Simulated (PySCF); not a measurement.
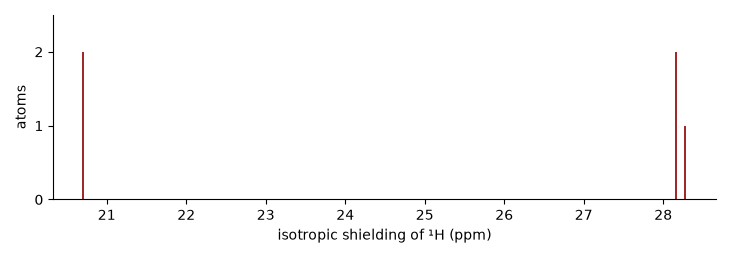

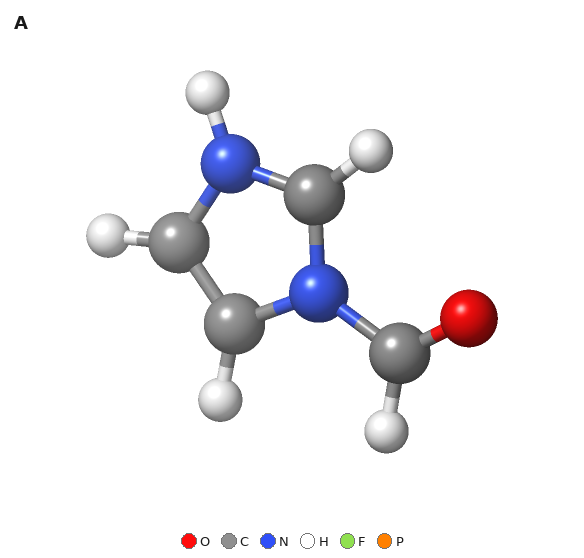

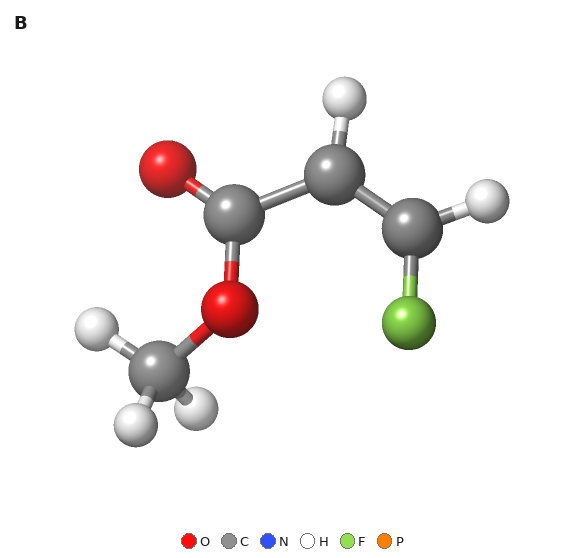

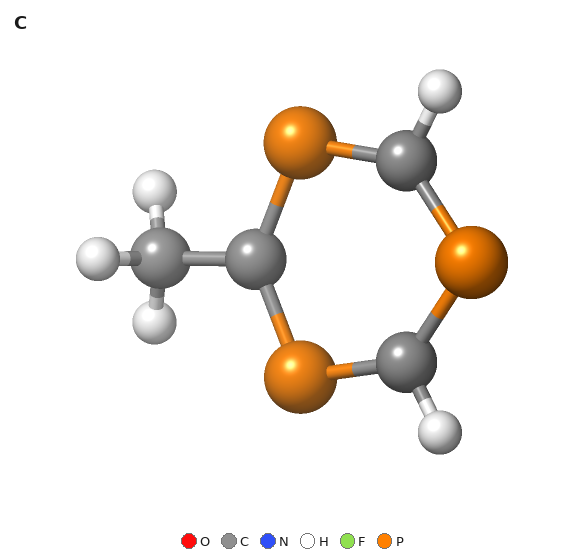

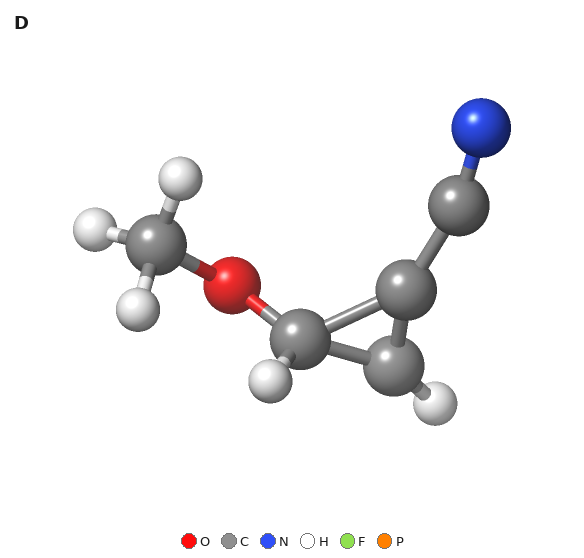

The sticks are computed shieldings of one of the molecules, for one fixed geometry (GFN2-xTB) with near-equal lines merged to their mean. Low shielding means a high chemical shift. Method: GIAO PBE0/pcSseg-1 NMR shielding, non-relativistic, gas phase (PySCF 2.14.0).

Question: Which molecule gives this pattern?

Answer: C, `Cc1pcpcp1`. Its 5 H atoms give lines at 20.70 (2 atoms), 28.16 (2 atoms), 28.28 ppm.

The geometry is semi-empirical. Around P such bond lengths and angles can be off by a tenth of an ångström or more and by several degrees, and values that hang on the shape move with them.

Time and hardware: 4 timed runs behind this (PBE0/pcSseg-1 NMR shielding; inputs of 12 atoms) needed 8.8 to 19 s of wall time each, on one thread (processor not recorded).
